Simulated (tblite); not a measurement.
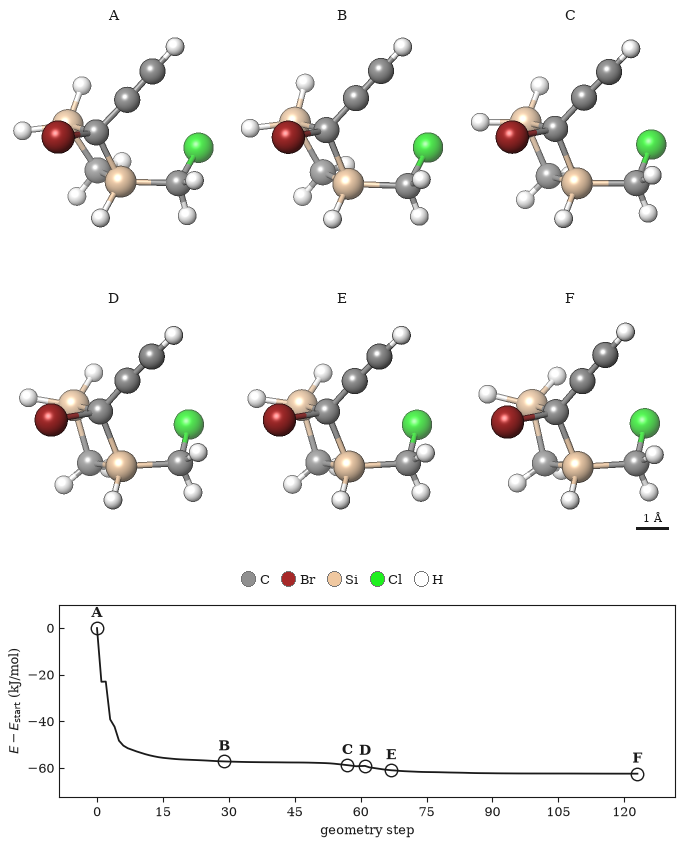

Frames of a relaxation of C5H8BrClSi2, marked on the history of the run. The picture is a ball-and-stick view, seen at a tilt.

Computed with GFN2-xTB geometry optimisation, gas phase (tblite). 

> What happens along the run?

Over 123 geometry steps the energy falls by 62.4 kJ/mol. The largest move after the best rigid fit is that of an H atom, 0.99 Å. By element the largest moves are H 0.99 Å, C 0.55 Å, Cl 0.46 Å, Br 0.40 Å, Si 0.39 Å. Among the contacts that change: C–Si 1.848 → 1.939 Å, C–Si 1.862 → 1.951 Å, Br–C 1.935 → 2.021 Å, C–Si 1.851 → 1.908 Å. Bond angles that change, for instance: C–Si–H 110.9° → 120.9°, Br–C–Si 116.0° → 106.1°, C–C–Si 111.4° → 120.6°. Among other motions, torsion angles change about C–Si by about 30°, C–Si by about 25°, C–Si by about 25°. Cost: 1.5 s on 1 thread of Arm Neoverse V1, with other jobs on the host. From step 0 to 29: an H atom moves most (0.23 Å), energy −57.2 kJ/mol. From step 29 to 57: an H atom moves most (0.34 Å), energy −1.60 kJ/mol. From step 57 to 61: H atoms move most (0.38 Å), energy −0.31 kJ/mol. From step 61 to 67: an H atom moves most (0.06 Å), energy −1.88 kJ/mol. From step 67 to 123: an H atom moves most (0.20 Å), energy −1.46 kJ/mol.

| step | E − E(0), kJ/mol |
| --- | --- |
| 0 | 0.00 |
| 1 | -23.02 |
| 2 | -22.94 |
| 3 | -39.16 |
| 4 | -42.31 |
| 5 | -48.27 |
| 6 | -50.39 |
| 7 | -51.51 |
| 8 | -52.20 |
| 9 | -52.88 |
| 10 | -53.48 |
| 16 | -55.82 |
| 22 | -56.54 |
| 28 | -57.10 |
| 34 | -57.42 |
| 40 | -57.54 |
| 46 | -57.63 |
| 52 | -57.89 |
| 58 | -58.99 |
| 64 | -60.26 |
| 69 | -61.25 |
| 75 | -61.72 |
| 81 | -61.94 |
| 87 | -62.19 |
| 93 | -62.30 |
| 99 | -62.34 |
| 105 | -62.35 |
| 111 | -62.38 |
| 117 | -62.41 |
| 123 | -62.42 |
